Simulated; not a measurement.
## Run report: InCl2F (charge +1), single-point calculation

InCl2F, charge +1, multiplicity 2, computed with wB97M-V/def2-SVP, UKS, core potentials def2-SVP.

The run did not end well. The geometry is that of the parent species in another charge or spin state. The geometry comes from this level: PBE0-D4/def2-TZVP.

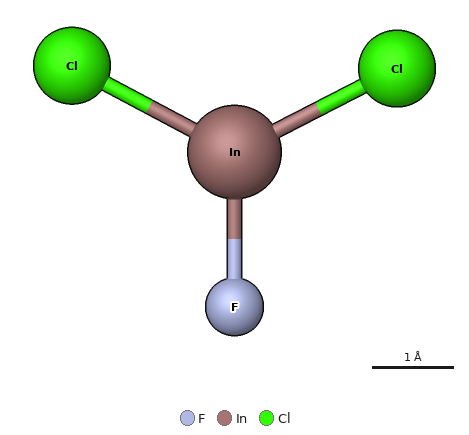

Fig. 1: The structure (ball-and-stick view, seen at a tilt). Sticks mark near contacts.

**The input**
```yaml
crystal:
  periodic: [false, false, false]
  atoms:
    - {symbol: F, position_ang: [0.230900, 0.992100, 1.678900]}
    - {symbol: In, position_ang: [0.019100, 0.009200, 0.035600]}
    - {symbol: Cl, position_ang: [1.200200, -1.933300, -0.195800]}
    - {symbol: Cl, position_ang: [-1.394700, 0.871700, -1.539000]}
basis:
  gaussian:
    orbitals: def2-SVP
total_charge: 1
magnetization:
  spin_polarized: true
  initial_magnetization: 1
hamiltonian:
  xc: {name: wB97M-V}
accuracy: high
output:
  orbitals: {seedname: orbitals}
```

Run on 1 thread of Arm Neoverse V2, 24 GiB of memory available, shared host.

Run as:
```bash
dft run job.yaml --threads 1 --pin off --max-ram 3480MiB --events-out events.jsonl --progress --plain --runs-dir runs
```

**The program's output**
```
Functional definition: wB97M-V
  name "wB97M-V"
  parameter omega = 0.3/bohr
  parameter cx = 0.15
  parameter cx01 = 1.007
  parameter cx10 = 0.259
  parameter css00 = 0.443
  parameter css04 = -1.437
  parameter css10 = -4.535
  parameter css20 = -3.390
  parameter css43 = 4.278
  parameter cos00 = 1.000
  parameter cos10 = 1.358
  parameter cos20 = 2.924
  parameter cos21 = -8.812
  parameter cos60 = -1.390
  parameter cos61 = 9.142
  parameter b = 6.0
  parameter c = 0.01
  gx(w, u) = 1 - cx + cx01*u + cx10*w
  gss(w, u) = css00 + css04*u^4 + css10*w + css20*w^2 + css43*w^4*u^3
  gos(w, u) = cos00 + cos10*w + (cos20 + cos21*u)*w^2 + (cos60 + cos61*u)*w^6
  exchange = spin_sum(e_x_unif_sr(omega)*gx(b97_w, b97_u_x)) + cx*exact_x_sr(omega) + exact_x_lr(omega)
  correlation = spin_sum(e_c_pw_mod_same_spin*gss(b97_w, b97_u_same))
      + integral(e_c_pw_mod_opposite_spin*gos(b97_w_opposite, b97_u_opposite)) + vv10(b, c)
1561 factors; integrals over basis functions are off by at most 3.4e-9 eV
337 factors; integrals over basis functions are off by at most 1.2e-9 eV
mean field evaluation 1: about -32906.7845 eV, gradient 4.4e1 eV
mean field evaluation 2: about -32865.5178 eV, gradient 1.1e2 eV
mean field evaluation 4: about -32913.7811 eV, gradient 3.7e0 eV
mean field evaluation 8: about -32913.9055 eV, gradient 2.9e-1 eV
mean field evaluation 16: about -32913.9074 eV, gradient 8.3e-3 eV
mean field evaluation 32: about -32913.9074 eV, gradient 8.9e-4 eV
mean field evaluation 64: about -32913.8348 eV, gradient 2.6e-1 eV
```

**What the run reported**

```json
{"quantity": "outcome", "value": "stopped at the time limit"}
{"quantity": "wall time", "value": "3.9 min"}
{"quantity": "peak memory", "value": "1 GiB"}
```

The run was cut off by its time limit, so the output is incomplete.
